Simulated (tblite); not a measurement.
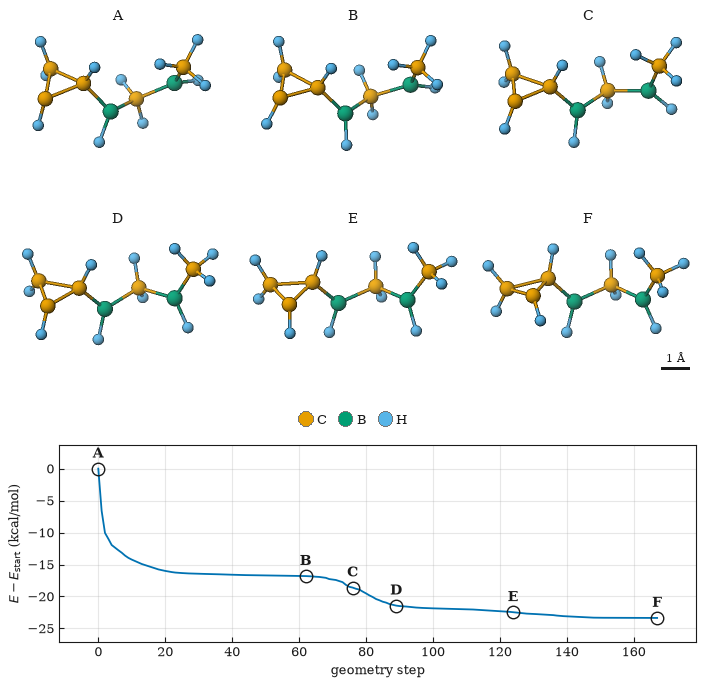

Frames of a relaxation of C$_{5}$H$_{11}$B$_{2}$ (multiplicity 2), marked on the history of the run. Style: ball-and-stick. Shown from a free direction.

These are results of tblite 0.8.0, GFN2-xTB geometry optimisation, gas phase, not measurements. 

### What happens along the run?

The atom that moves furthest after the best rigid fit is an H atom (1.95 Å). Largest moves by element: H 1.95 Å, B 0.96 Å, C 0.82 Å. Among the contacts that change: C–C 1.508 → 1.448 Å, C–C 1.527 → 1.474 Å, C–C 1.497 → 1.544 Å, B–C 1.596 → 1.550 Å. Bond angles that change, for instance: C–C–H 111.8° → 131.4°, C–C–H 116.7° → 130.9°, B–C–B 113.3° → 106.5°. Among other motions, torsion angles change about B–C by about 80°, B–C by about 30°. The energy falls by 23.4 kcal/mol in 167 geometry steps. From step 0 to 62: an H atom moves most (0.50 Å), energy −16.8 kcal/mol. From step 62 to 76: an H atom moves most (0.89 Å), energy −1.80 kcal/mol. From step 76 to 89: an H atom moves most (0.94 Å), energy −2.82 kcal/mol. From step 89 to 124: an H atom moves most (0.52 Å), energy −1.03 kcal/mol. From step 124 to 167: an H atom moves most (0.81 Å), energy −0.90 kcal/mol.

```json
{"step": "0", "E − E(0), kcal/mol": "0.00"}
{"step": "1", "E − E(0), kcal/mol": "-6.60"}
{"step": "2", "E − E(0), kcal/mol": "-10.06"}
{"step": "3", "E − E(0), kcal/mol": "-10.97"}
{"step": "4", "E − E(0), kcal/mol": "-11.95"}
{"step": "5", "E − E(0), kcal/mol": "-12.36"}
{"step": "6", "E − E(0), kcal/mol": "-12.77"}
{"step": "7", "E − E(0), kcal/mol": "-13.15"}
{"step": "8", "E − E(0), kcal/mol": "-13.61"}
{"step": "9", "E − E(0), kcal/mol": "-13.96"}
{"step": "10", "E − E(0), kcal/mol": "-14.23"}
{"step": "18", "E − E(0), kcal/mol": "-15.77"}
{"step": "27", "E − E(0), kcal/mol": "-16.40"}
{"step": "35", "E − E(0), kcal/mol": "-16.51"}
{"step": "43", "E − E(0), kcal/mol": "-16.65"}
{"step": "51", "E − E(0), kcal/mol": "-16.72"}
{"step": "60", "E − E(0), kcal/mol": "-16.79"}
{"step": "68", "E − E(0), kcal/mol": "-17.08"}
{"step": "76", "E − E(0), kcal/mol": "-18.61"}
{"step": "84", "E − E(0), kcal/mol": "-20.59"}
{"step": "93", "E − E(0), kcal/mol": "-21.63"}
{"step": "101", "E − E(0), kcal/mol": "-21.87"}
{"step": "109", "E − E(0), kcal/mol": "-21.99"}
{"step": "117", "E − E(0), kcal/mol": "-22.20"}
{"step": "126", "E − E(0), kcal/mol": "-22.58"}
{"step": "134", "E − E(0), kcal/mol": "-22.87"}
{"step": "142", "E − E(0), kcal/mol": "-23.16"}
{"step": "150", "E − E(0), kcal/mol": "-23.33"}
{"step": "159", "E − E(0), kcal/mol": "-23.35"}
{"step": "167", "E − E(0), kcal/mol": "-23.36"}
```

The GFN2-xTB geometry optimisation behind this (18 atoms in its input) took 0.8 s of wall time on one thread of Arm Neoverse V2, with a peak memory of 0.18 GiB. The host was shared with other jobs, which can slow a run.
